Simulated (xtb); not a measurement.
## Calculation of the molecule and its ions, with input and output: C2H5ClGe

The run: calculation of the molecule and its ions of C2H5ClGe, SMILES C=[CH][GeH2][Cl]. Method and program: GFN2-xTB (xtb 6.7.1).

The geometry was optimised with GFN2-xTB.

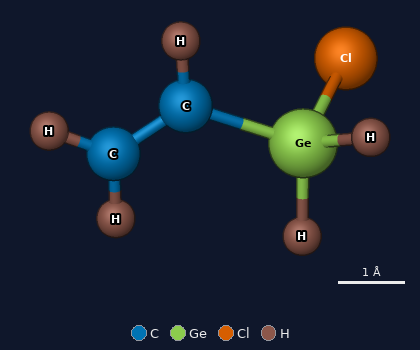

Figure 1. The input geometry (ball-and-stick view, seen at a tilt). Sticks mark near contacts. Bond lengths as drawn: Cl–Ge 2.10 Å, C–C 1.32 Å, C–Ge 1.96 Å, C–H 1.08 Å and Ge–H 1.51 Å.

The input (coord):
```
$coord
      0.522830526900      2.903186245263     -0.895465621415  c
      0.696817611195      0.431197707117     -1.221632350526  c
     -0.415002754229     -2.065754113135      1.268403072110  ge
     -3.460523171198     -4.108453567549     -0.267528527463  cl
      1.121401276875      4.241244622326     -2.314933399928  h
     -0.223894751246      3.697664902578      0.828115782334  h
      1.449041992363     -0.303565604660     -2.978454036806  h
      1.617964610643     -3.973243663332      1.901669193733  h
     -1.308635341303     -0.822257631347      3.679863682484  h
$end
```

Machine: 1 thread of Intel Xeon @ 2.50GHz (Skylake/Cascade Lake), 189 GiB of memory available, shared host.

Command:
```bash
xtb coord --gfn 2 --acc 10 --vipea | tee coord.out
```

The program's output:
```
* xtb version 6.7.1
   ID    Z sym.   atoms
    1    6 c      1, 2
    2   32 ge     3
    3   17 cl     4
    4    1 h      5-9

           -------------------------------------------------
          |                Calculation Setup                |
           -------------------------------------------------

          program call               : xtb coord --gfn 2 --acc 10 --vipea
          coordinate file            : coord
          omp threads                :                     1

           -------------------------------------------------
          |                 G F N 2 - x T B                 |
           -------------------------------------------------

      * Hamiltonian:
        H0-scaling (s, p, d)           1.850000    2.230000    2.230000
        zeta-weighting                 0.500000
      * Dispersion:
        s8                             2.700000
        a1                             0.520000
        a2                             5.000000
        s9                             5.000000
      * Repulsion:
        kExp                           1.500000    1.000000
        rExp                           1.000000
      * Coulomb:
        alpha                          2.000000
        third order                    shell-resolved
        anisotropic                    true
        a3                             3.000000
        a5                             4.000000
        cn-shift                       1.200000
        cn-exp                         4.000000
        max-rad                        5.000000

          ...................................................
          :                      SETUP                      :
          :.................................................:
          :  # basis functions                  33          :
          :  # atomic orbitals                  31          :
          :  # shells                           15          :
          :  # electrons                        24          :
          :  max. iterations                   250          :
          :  Hamiltonian                  GFN2-xTB          :
          :  restarted?                      false          :
          :  GBSA solvation                  false          :
          :  PC potential                    false          :
          :  electronic temp.          300.0000000     K    :
          :  accuracy                   10.0000000          :
          :  -> integral cutoff          0.2000000E+02      :
          :  -> integral neglect         0.1000000E-06      :
          :  -> SCF convergence          0.1000000E-04 Eh   :
          :  -> wf. convergence          0.1000000E-02 e    :
          :  Broyden damping             0.4000000          :
          :  net charge                          0          :
          :  unpaired electrons                  0          :
          ...................................................

 iter      E             dE          RMSdq      gap      omega  full diag
   1    -13.3004129 -0.133004E+02  0.573E+00    4.87       0.0  T
   2    -13.3002739  0.139017E-03  0.637E+00    4.35       1.0  T
   3    -13.4318609 -0.131587E+00  0.286E+00    4.66       1.0  T
   4    -13.4221842  0.967671E-02  0.179E+00    4.67       1.0  T
   5    -13.4328182 -0.106340E-01  0.218E-01    4.71       1.0  T
   6    -13.4328469 -0.287131E-04  0.182E-01    4.72       1.0  T
   7    -13.4328575 -0.105927E-04  0.120E-01    4.71       1.0  T
   8    -13.4329066 -0.491297E-04  0.247E-02    4.71       1.4  T
   9    -13.4329075 -0.876337E-06  0.164E-02    4.71       2.0  T
  10    -13.4329080 -0.538219E-06  0.751E-03    4.71       4.4  T
  11    -13.4329082 -0.163867E-06  0.389E-03    4.71       8.6  T

   *** convergence criteria satisfied after 11 iterations ***

         #    Occupation            Energy/Eh            Energy/eV
      -------------------------------------------------------------
         1        2.0000           -1.0476360             -28.5076
       ...           ...                  ...                  ...
         6        2.0000           -0.4779953             -13.0069
         7        2.0000           -0.4624716             -12.5845
         8        2.0000           -0.4569357             -12.4339
         9        2.0000           -0.4419650             -12.0265
        10        2.0000           -0.4314595             -11.7406
        11        2.0000           -0.4237205             -11.5300
        12        2.0000           -0.4133003             -11.2465 (HOMO)
        13                         -0.2403154              -6.5393 (LUMO)
        14                         -0.1333651              -3.6290
        15                         -0.1095552              -2.9811
        16                         -0.0852183              -2.3189
        17                         -0.0695467              -1.8925
       ...                                ...                  ...
        31                          1.1038217              30.0365
      -------------------------------------------------------------
                  HL-Gap            0.1729849 Eh            4.7072 eV
             Fermi-level           -0.3268079 Eh           -8.8929 eV

 SCC (total)                   0 d,  0 h,  0 min,  0.023 sec
 SCC setup                      ...        0 min,  0.000 sec (  0.714%)
 Dispersion                     ...        0 min,  0.000 sec (  0.384%)
 classical contributions        ...        0 min,  0.000 sec (  0.113%)
 integral evaluation            ...        0 min,  0.005 sec ( 22.227%)
 iterations                     ...        0 min,  0.011 sec ( 48.816%)
 molecular gradient             ...        0 min,  0.006 sec ( 26.580%)
 printout                       ...        0 min,  0.000 sec (  1.022%)

         :::::::::::::::::::::::::::::::::::::::::::::::::::::
         ::                     SUMMARY                     ::
         :::::::::::::::::::::::::::::::::::::::::::::::::::::
         :: total energy             -13.305257098870 Eh    ::
         :: gradient norm              0.000060129977 Eh/a0 ::
         :: HOMO-LUMO gap              4.707158906893 eV    ::
         ::.................................................::
         :: SCC energy               -13.432903291627 Eh    ::
         :: -> isotropic ES           -0.000501755688 Eh    ::
         :: -> anisotropic ES          0.001188556004 Eh    ::
         :: -> anisotropic XC          0.006868528317 Eh    ::
         :: -> dispersion             -0.005350357134 Eh    ::
         :: repulsion energy           0.127646192757 Eh    ::
         :: add. restraining           0.000000000000 Eh    ::
         :: total charge              -0.000000000000 e     ::
         :::::::::::::::::::::::::::::::::::::::::::::::::::::

           -------------------------------------------------
          |        vertical delta SCC IP calculation        |
           -------------------------------------------------

 iter      E             dE          RMSdq      gap      omega  full diag
   1    -12.8994171 -0.128994E+02  0.243E+00    4.71       0.0  T
   2    -12.8983937  0.102345E-02  0.226E+00    4.49       1.0  T
   3    -12.9120728 -0.136792E-01  0.128E+00    4.56       1.0  T
   4    -12.9152291 -0.315632E-02  0.808E-01    4.40       1.0  T
   5    -12.9137791  0.145006E-02  0.809E-01    4.62       1.0  T
   6    -12.9181956 -0.441649E-02  0.431E-01    4.52       1.0  T
   7    -12.9185683 -0.372728E-03  0.305E-01    4.52       1.0  T
   8    -12.9185462  0.220709E-04  0.251E-01    4.51       1.0  T
   9    -12.9185775 -0.312210E-04  0.239E-01    4.50       1.0  T
  10    -12.9188559 -0.278470E-03  0.124E-01    4.51       1.0  T
  11    -12.9188853 -0.293582E-04  0.840E-02    4.51       1.0  T
  12    -12.9188997 -0.143977E-04  0.314E-02    4.51       1.1  T
  13    -12.9189052 -0.548434E-05  0.175E-02    4.51       1.9  T
  14    -12.9189052 -0.629970E-07  0.538E-03    4.51       6.2  T
  15    -12.9189053 -0.115555E-06  0.357E-03    4.51       9.3  T
     SCC iter.                  ...        0 min,  0.018 sec
     gradient                   ...        0 min,  0.011 sec
------------------------------------------------------------------------
empirical IP shift (eV):    4.8455
delta SCC IP (eV):    9.1412
------------------------------------------------------------------------
           -------------------------------------------------
          |        vertical delta SCC EA calculation        |
           -------------------------------------------------

 iter      E             dE          RMSdq      gap      omega  full diag
   1    -13.4091646 -0.134092E+02  0.495E+00    3.17       0.0  T
   2    -13.5245934 -0.115429E+00  0.597E+00    1.42       1.0  T
   3    -13.5398841 -0.152908E-01  0.461E+00    1.59       1.0  T
   4    -13.3779494  0.161935E+00  0.439E+00    1.18       1.0  T
   5    -13.5433872 -0.165438E+00  0.104E+00    1.73       1.0  T
   6    -13.5454602 -0.207301E-02  0.796E-01    1.65       1.0  T
   7    -13.5471398 -0.167957E-02  0.485E-01    1.54       1.0  T
   8    -13.5473381 -0.198331E-03  0.405E-01    1.49       1.0  T
   9    -13.5481201 -0.781990E-03  0.129E-01    1.52       1.0  T
  10    -13.5481127  0.741118E-05  0.105E-01    1.50       1.0  T
  11    -13.5481739 -0.612430E-04  0.253E-02    1.52       1.3  T
  12    -13.5481743 -0.356887E-06  0.136E-02    1.51       2.5  T
  13    -13.5481747 -0.431466E-06  0.923E-03    1.52       3.6  T
  14    -13.5481748 -0.934376E-07  0.563E-03    1.52       5.9  T
     SCC iter.                  ...        0 min,  0.032 sec
     gradient                   ...        0 min,  0.017 sec
------------------------------------------------------------------------
empirical EA shift (eV):    4.8455
delta SCC EA (eV):   -1.7089
------------------------------------------------------------------------
           -------------------------------------------------
          |                Property Printout                |
           -------------------------------------------------

    * Orbital Energies and Occupations

         #    Occupation            Energy/Eh            Energy/eV
      -------------------------------------------------------------
         1        2.0000           -0.8839085             -24.0524
         2        2.0000           -0.4267651             -11.6129
         3        2.0000           -0.3757322             -10.2242
         4        2.0000           -0.3279894              -8.9250
         5        2.0000           -0.2863245              -7.7913
         6        2.0000           -0.2812979              -7.6545
         7        2.0000           -0.2761766              -7.5151
         8        2.0000           -0.2634055              -7.1676
         9        2.0000           -0.2519059              -6.8547
        10        2.0000           -0.2438600              -6.6358
        11        2.0000           -0.2049594              -5.5772
        12        2.0000           -0.1804780              -4.9111
        13        1.0000            0.0027538               0.0749 (HOMO)
        14                          0.0584375               1.5902 (LUMO)
        15                          0.0933420               2.5400
        16                          0.1144728               3.1150
        17                          0.1306240               3.5545
        18                          0.2052946               5.5864
        19                          0.2055008               5.5920
        20                          0.2103097               5.7228
        21                          0.2161109               5.8807
        22                          0.2665288               7.2526
        23                          0.2807775               7.6403
        24                          0.3289949               8.9524
       ...                                ...                  ...
        31                          1.3034773              35.4694
      -------------------------------------------------------------
                  HL-Gap            0.0556838 Eh            1.5152 eV
             Fermi-level           -0.0291310 Eh           -0.7927 eV

     #   Z          covCN         q      C6AA      α(0)
     1   6 c        2.854    -0.180    32.709     9.374
     2   6 c        2.795    -0.157    32.037     9.272
     3  32 ge       3.598     0.155   169.314    23.395
     4  17 cl       0.817    -0.364   110.838    16.105
     5   1 h        0.926    -0.074     4.746     3.407
     6   1 h        0.926    -0.073     4.690     3.387
     7   1 h        0.925    -0.057     4.276     3.234
     8   1 h        0.935    -0.127     6.624     4.024
     9   1 h        0.935    -0.122     6.401     3.956

 Mol. C6AA /au·bohr⁶  :       2146.941282
 Mol. C8AA /au·bohr⁸  :      86056.801294
 Mol. α(0) /au        :         76.153441

Wiberg/Mayer (AO) data.
largest (>0.10) Wiberg bond orders for each atom

 ---------------------------------------------------------------------------
     #   Z sym  total        # sym  WBO       # sym  WBO       # sym  WBO
 ---------------------------------------------------------------------------
     1   6 c    3.636 --     2 c    1.521     6 h    0.972     5 h    0.970
                             3 ge   0.123
     2   6 c    3.830 --     1 c    1.521     3 ge   1.144     7 h    0.956
     3  32 ge   3.900 --     2 c    1.144     4 cl   0.929     9 h    0.836
                             8 h    0.828     1 c    0.123
     4  17 cl   1.133 --     3 ge   0.929
     5   1 h    0.994 --     1 c    0.970
     6   1 h    0.995 --     1 c    0.972
     7   1 h    0.997 --     2 c    0.956
     8   1 h    0.984 --     3 ge   0.828
     9   1 h    0.985 --     3 ge   0.836
 ---------------------------------------------------------------------------

Topologies differ in total number of bonds
Writing topology from bond orders to xtbtopo.mol

molecular dipole:
                 x           y           z       tot (Debye)
 q only:        0.795       0.624       0.239
   full:        1.018       0.773       0.448       3.442
molecular quadrupole (traceless):
                xx          xy          yy          xz          yz          zz
 q only:        2.127      -7.417      -7.240       0.675       2.302       5.113
  q+dip:       -0.709     -11.578      -7.778      -1.520       0.634       8.488
   full:       -0.770     -11.435      -7.503      -1.589       1.063       8.273

           -------------------------------------------------
          | TOTAL ENERGY              -13.420523737465 Eh   |
          | GRADIENT NORM               0.173315297991 Eh/α |
          | HOMO-LUMO GAP               1.515232087522 eV   |
           -------------------------------------------------

------------------------------------------------------------------------
------------------------------------------------------------------------
 total:
 *  cpu-time:     0 d,  0 h,  0 min,  0.068 sec
 * ratio c/w:     0.442 speedup
 SCF:
 *  cpu-time:     0 d,  0 h,  0 min,  0.045 sec
 * ratio c/w:     0.431 speedup
```

Standard error:
```
normal termination of xtb
```

Key numbers:

```csv
quantity,value
outcome,converged
electrons treated,24
total energy,−13.305257 hartree
dispersion energy,−0.005350 hartree
basis functions,33
peak memory,0.07 GiB
```

Settings noted for this run: method = gfn2-xtb; task = vipea; x = {"accuracy": 10}; geo = {"prev": "A"}. These settings are looser than, or depart from, a standard set-up, so the numbers are not reference values for this system.
